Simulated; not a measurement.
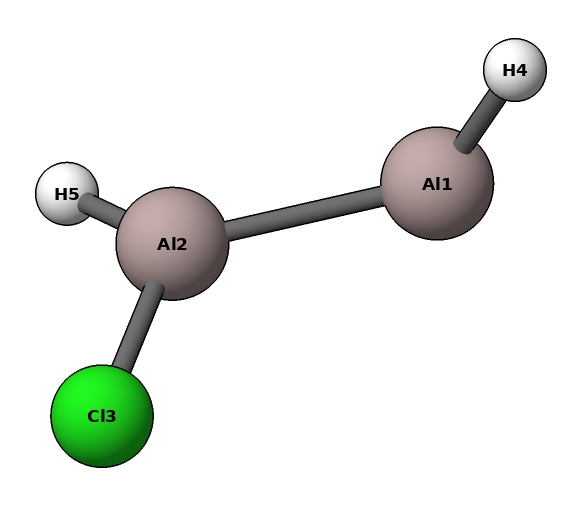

The questions are on Mulliken charges. The species is neutral and a spin doublet. Computed geometry: PBE0-D4/def2-TZVP optimisation. No frequency run is at hand to confirm it as a minimum. Properties computed with UKS PBE0-D4/def2-TZVP.

### Which atom carries the highest charge (most positive or least negative)?

Al2 (0.35 e).

### And the lowest?

Cl3 (−0.28 e).

List the Mulliken charges.

| atom | value (e) |
| --- | --- |
| Al1 | 0.10 |
| Al2 | 0.35 |
| Cl3 | −0.28 |
| H4 | −0.07 |
| H5 | −0.09 |

Mulliken values depend strongly on the basis set and can even reverse the polarity of a bond.

The PBE0-D4/def2-TZVP relaxation behind this (5 atoms in its input) took 57 s of wall time on 2 threads of Arm Neoverse V2. The host was shared with other jobs. The program was a development build.
